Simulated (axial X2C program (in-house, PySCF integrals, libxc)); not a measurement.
# Run report: YBr⁺, relativistic diatomic calculation

- system: YBr⁺, single determinant with M_S = 1/2 and |Λ| = 0.
- method: HF, spin-free X2C-1e, Y dyall-cv3z, Br dyall-cv3z (cores contracted) (axial X2C program (in-house, PySCF integrals, libxc))

## Input file
```
{"zs": [39, 35], "q": 1, "bas": ["dyall-cv3z", "dyall-cv3z"], "levels": ["PBE0", "HF", "r2SCAN0"], "cc": true, "r0": 2.77, "thr": -1.0, "nmax": 90, "npts": 10, "nst": 2, "ntry": 6}
```

The line is the task of a batch: nuclear charges, charge, bases, the levels to run, a first guess of the distance and further settings. This report covers HF without spin-orbit coupling. The log is that of the reference distance 2.456 Å.

The run was one of a batch that the task file lists, launched with:
```bash
python <driver script> task.json out
```

## The program's output
```
spin-free X2C-1e  HF
basis functions 263  fitting functions 1312  grid points 5801
iter        total energy     max residual
   1      -5987.359444905     3.84e-01
   2      -5987.391811370     7.83e-03
   3      -5987.393076352     2.10e-02
   4      -5987.393431981     2.72e-03
   5      -5987.393521231     2.91e-03
   6      -5987.393598120     3.35e-03
   7      -5987.393635059     1.36e-03
   8      -5987.393645952     2.55e-04
   9      -5987.393647587     2.31e-04
  10      -5987.393647803     6.95e-05
  11      -5987.393647835     1.36e-05
  12      -5987.393647841     1.44e-05
  13      -5987.393647843     5.64e-06
  14      -5987.393647843     9.50e-07
converged
one-electron -8871.02690053  Coulomb 2789.07771920  exact exchange -199.55150760  xc functional 0.00000000  nuclear repulsion 294.10704109
correlated 9  virtual 325  natural virtual 89  E(MP2) -0.189745195  MP2 remainder -0.004247502
iter   CCSD correlation   residual
   1     -0.194846036   8.75e-02
   2     -0.198527887   3.56e-02
   3     -0.199858577   1.44e-02
   4     -0.199852050   4.96e-03
   5     -0.199873518   1.67e-03
   6     -0.199879784   8.04e-04
   7     -0.199878773   4.27e-04
   8     -0.199881286   2.07e-04
   9     -0.199879189   7.72e-05
  10     -0.199879353   2.69e-05
  11     -0.199879120   9.69e-06
  12     -0.199879161   4.24e-06
  13     -0.199879150   1.67e-06
(T) -0.0094249291976843  T1 0.0228  D1 0.0320  max T2 0.036
```

## The points of the curve

| R (Å) | E (hartree) | dipole (D; origin at the first atom, positive when the second is positive) | highest filled (eV) | lowest empty (eV) |
| --- | --- | --- | --- | --- |
| 2.309 | −5987.380808 | −2.57 | −11.99 | −4.99 |
| 2.382 | −5987.389491 | −2.89 | −12.10 | −5.08 |
| 2.456 | −5987.393648 | −3.24 | −12.22 | −5.17 |
| 2.542 | −5987.394120 | −3.67 | −12.35 | −5.28 |
| 2.628 | −5987.391079 | −4.13 | −12.49 | −5.39 |

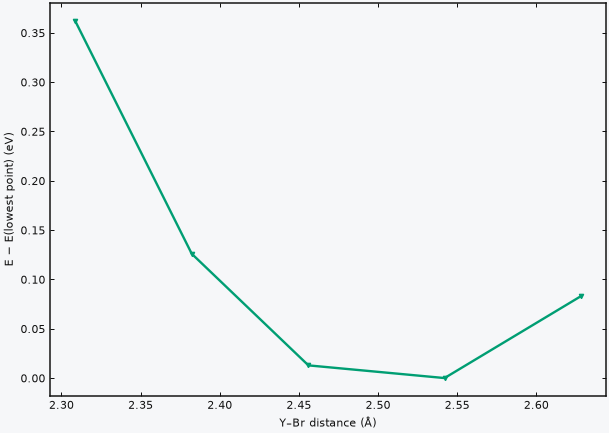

*Energy at 5 bond lengths, for one set of occupations held fixed; the line joins the points.*

A polynomial of degree 3 through 5 points gives rₑ = 2.508 Å, ωₑ = 307.5 cm⁻¹ and Bₑ = 0.06410 cm⁻¹. The minimum lies 3.12 eV below Y⁺ + Br, each computed as one determinant at the same level.

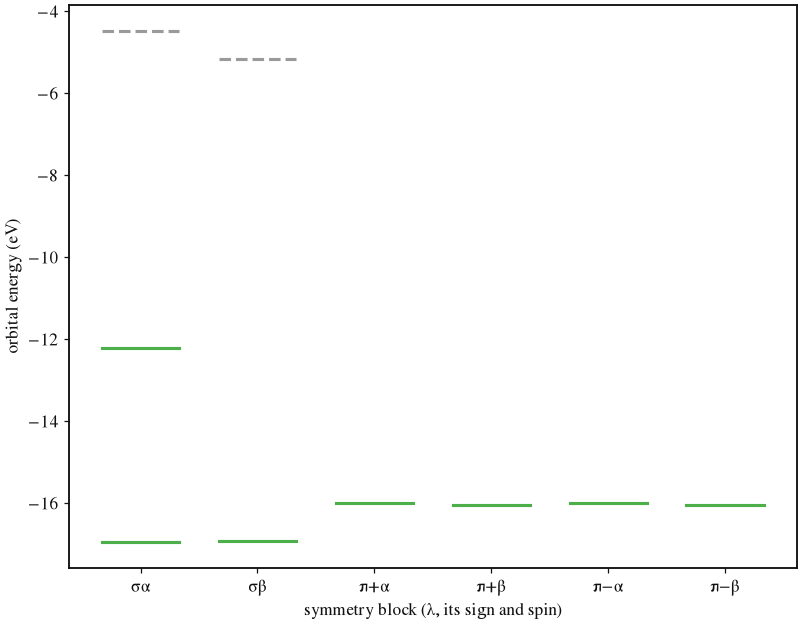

*Orbital energies near the frontier at 2.46 Å, filled (solid) and empty (dashed); a label such as π−α means λ = −1 and α spin.*

The highest filled orbital (σα; 68 % Y s, 24 % Y d) lies at −12.22 eV, the lowest empty one (σβ; 79 % Y s, 15 % Y p) at −5.17 eV.

## Key numbers

- outcome: converged
- bond length rₑ: 2.508 Å
- ωₑ: 307.5 cm⁻¹
- energy at the minimum: −5987.39442 hartree
- depth below the fragments: 3.12 eV
- largest ⟨S²⟩ along the curve: 0.75
- hardware: 1 thread of INTEL XEON PLATINUM @ 2.30GHz (Emerald Rapids), 24 GiB of memory available, shared host
- wall time: 4.8 s
- peak memory: 0.71 GiB

## Notes

Hartree–Fock lacks correlation, so it usually binds too weakly. Caveats: 5 of the 10 points asked for were kept.
